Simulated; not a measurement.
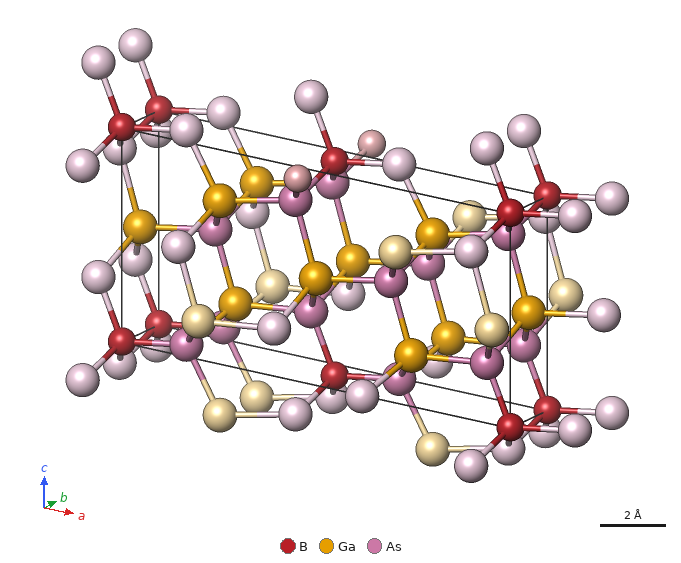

Ball-and-stick representation of a periodic structure, projected slightly off an axis. The lines enclose the conventional unit cell; boundary atoms appear with their images. The bonded neighbours beyond the faces are included, in fainter colours.

Ga$_{3}$BAs$_{4}$, space group Cm (No. 8), a = 12.766 Å, b = 3.845 Å, c = 6.703 Å, α = 90.00°, β = 99.59°, γ = 90.00°. It goes back to a structure type filled with these elements by a generator (whether the compound takes this form wasn't checked). Earlier steps of the study, as a rule a relaxation of our own, may have changed the cell and positions, so they can lie some per cent off the listed ones. It went into a calculation with the program.

This one geometry was computed with an electronic-structure code (DFT, plane waves, PAW) at five levels of theory: r2SCAN, PBE0, PBE, PBE with spin-orbit coupling and HSE06. It was relaxed beforehand with r2SCAN.

**Which level gives the highest pressure at this volume, and what does that say about its equilibrium volume?**

Highest: PBE (2.7 GPa) and PBE with spin-orbit coupling (2.6 GPa), which points to the largest equilibrium volume. Lowest, with the smallest volume: r2SCAN (0.0 GPa), PBE0 (0.1 GPa) and HSE06 (0.3 GPa). Levels within 0.5 GPa of each other can't be told apart.

**How does the band gap change with the level of theory?**

PBE with spin-orbit coupling: a gap of 0.33 eV, direct; PBE: a gap of 0.38 eV, direct; r2SCAN: a gap of 0.67 eV, direct; HSE06: a gap of 1.13 eV, direct; PBE0: a gap of 1.79 eV, direct.

**Collect the results in a table.**

| level | cutoff (eV) | k-mesh of the run's cell | gap (eV) | pressure (GPa) |
| --- | --- | --- | --- | --- |
| r2SCAN | 500 | 8×8×4 | 0.67 | 0.0 |
| PBE0 | 420 | 4×4×2 | 1.79 | 0.1 |
| PBE | 420 | 8×8×4 | 0.38 | 2.7 |
| PBE with spin-orbit coupling | 420 | 8×8×4 | 0.33 | 2.6 |
| HSE06 | 420 | 4×4×2 | 1.13 | 0.3 |

Gaps are taken on the k-mesh, the band path or extra points of each run.

Cost: 5 timed runs behind this (inputs of 8 atoms) needed 29 s to 3.5 min of wall time each (median 2.3 min), on 4 threads of Intel Xeon Platinum 8259CL (Skylake/Cascade Lake). For example: PBE band structure, 29 s; r2SCAN single point, 46 s; PBE0 single point, 3.4 min; HSE06 single point, 3.5 min. Launch command: `dft run input.yaml --threads 4 --pin off --max-ram 6451MiB --backend cpu --events-out ev --progress --plain --runs-dir out`. Each time covers all that its run computed. The hosts were shared with other jobs. The program was a development build.
